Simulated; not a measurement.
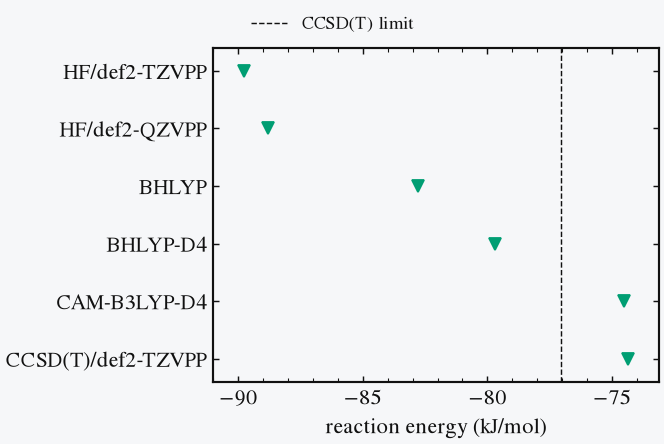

Electronic reaction energy of CH₆AlNOS (C[NH][Al]([OH])[SH]) + HCl (Cl) → AlH₂SOCl ([OH][Al]([SH])[Cl]) + CH₅N (CN) (SMILES in brackets) at several levels (functionals in def2-TZVPP unless a basis is named), isolated molecules at PBE0-D4 triple-zeta geometries, minima by their frequencies, no zero-point or thermal terms. The line is frozen-core CCSD(T) at the basis limit (MP2 extrapolated from triple and quadruple zeta, plus CCSD(T) less MP2 in a smaller set). No dispersion term is added to BHLYP. The distance of CCSD(T)/def2-TZVPP to the limit includes basis error.

### What range do the values span, the line included?

From −89.8 kJ/mol (HF/def2-TZVPP) to −74.3 kJ/mol (CCSD(T)/def2-TZVPP).

### Give the values.

| level | kJ/mol | less CCSD(T) limit |
| --- | --- | --- |
| HF/def2-TZVPP | −89.8 | −12.7 |
| HF/def2-QZVPP | −88.8 | −11.8 |
| BHLYP | −82.8 | −5.7 |
| BHLYP-D4 | −79.7 | −2.6 |
| CAM-B3LYP-D4 | −74.5 | 2.5 |
| CCSD(T)/def2-TZVPP | −74.3 | 2.7 |
| CCSD(T) limit | −77.0 | 0.0 |

Note: one conformer of each flexible molecule.
